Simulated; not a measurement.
Cl2H2SSn···H2

```xyz
8

Sn    0.3842    0.5758   -0.3023
H    -0.0422   -0.2213    2.5049
Cl    2.1281   -0.2250   -1.6515
Cl   -1.1344    1.7331   -1.6513
H    -0.4018   -0.7894    0.3320
S     1.3095    2.2854    1.1549
H     2.3685    1.5144    1.4946
H     0.2270    0.4326    2.6352
```

Core potentials replace the inner electrons of Sn; not at a stationary point (largest force 1.8 eV/Å).

Theory: RKS PBE0/def2-SVP.

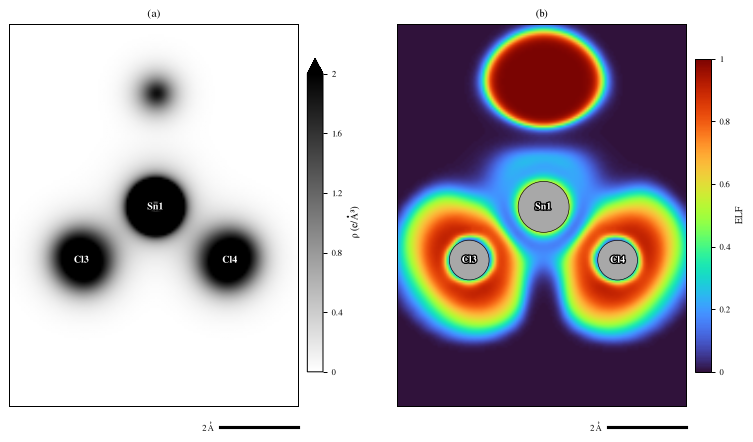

Figure 1. (a) electron density; (b) ELF on the plane of atoms Cl3, Sn1 and Cl4. Grey discs cover the atomic cores in the ELF map.

> Interpret the plot.

- Atoms in the plane: Sn and Cl.
- Sn–Cl (2.34 Å): the density is about 0.55 e/Å³ at the midpoint; the ELF peaks at about 0.80 in the valence shell of Cl, 0.8 Å from its nucleus, and drops to about 0.15 between the two atoms.
- The ELF also peaks beside Cl3 and Cl4, away from the bonds: lone-pair regions.

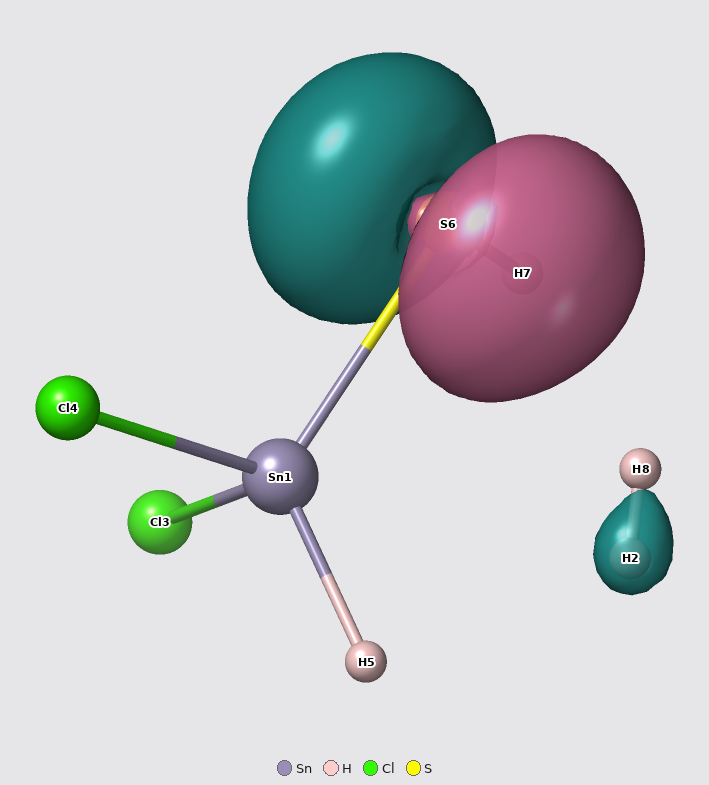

Figure 2. The HOMO at ±0.15 Å⁻³ᐟ² (teal and pink are the two phases), seen at an oblique angle.

> Where does this orbital lie, and at what energy?

By Hirshfeld shares it lies mainly on S6 (about 80 %); largely a lone pair of S6. Its energy is −7.95 eV.

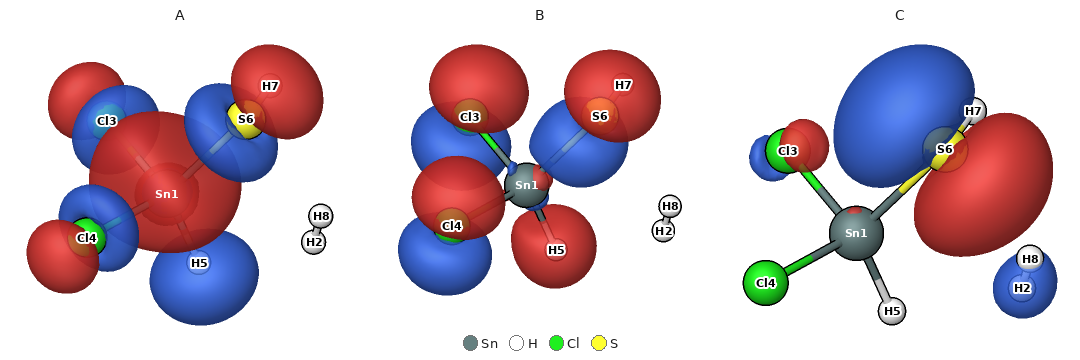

Figure 3. Three frontier orbitals at ±0.1 Å⁻³ᐟ² (blue and red are the two phases), in no order.

> Order the three orbitals by energy and name them.

B is the HOMO−1 (−8.89 eV). By Hirshfeld shares it lies mainly on Cl3 (about 35 %), Cl4 (about 25 %), S6 (about 20 %), Sn1 (about 10 %) and H5 (about 5 %); largely a combination of lone pairs on Cl3, Cl4 and S6. C is the HOMO (−7.95 eV). Its weight (Hirshfeld) is mainly on S6 (about 80 %); largely a lone pair of S6. A is the LUMO (−2.11 eV). Its weight (Hirshfeld) is mainly on Sn1 (about 35 %), S6 (about 25 %), Cl3 (about 15 %), H5 (about 15 %) and Cl4 (about 10 %).

> What is the HOMO–LUMO gap?

5.84 eV between the orbital energies.

Run time: the PBE0/def2-SVP relaxation behind this (8 atoms in its input) took 36 s of wall time on 2 threads of Arm Neoverse V1, with a peak memory of 0.25 GiB. The command was `dft run input.yaml --threads 2 --pin off --max-ram 3072MiB --backend cpu --events-out ev --progress --plain --runs-dir out`. The host was shared with other jobs. The program was a development build.
